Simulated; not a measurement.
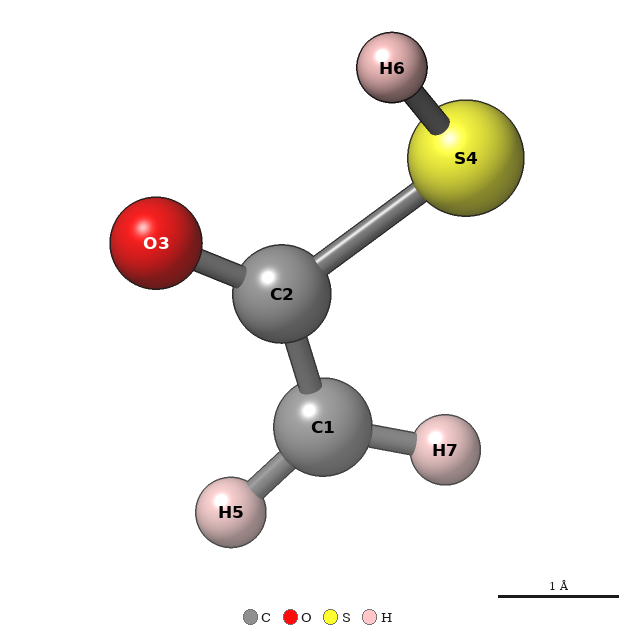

Orthographic view. Atoms fade into the background with distance from the viewer. The species has charge −1 and is a spin singlet. The computed structure is the end point of a PBE0-D4/def2-TZVPD optimisation. No frequency run is at hand to confirm it as a minimum.

Write a Z-matrix (Å, degrees) in the order of the atom numbers, with these reference atoms: 2 to 1; 3 to 2, 1; 4 to 2, 3, 1; 5 to 1, 2, 3; 6 to 4, 2, 3; 7 to 1, 5, 2.

```
C  
C    1   1.365
O    2   1.231   1   134.2
S    2   1.936   3   115.3   1   178.8
H    1   1.085   2   119.1   3     1.5
H    4   1.340   2    93.3   3    13.5
H    1   1.081   5   119.6   2   178.9
```

Cost: the PBE0-D4/def2-TZVPD run behind this (7 atoms in its input) took 46 s of wall time on 2 threads of Arm Neoverse V2. The host was shared, so the time is rough. The program was a development build.
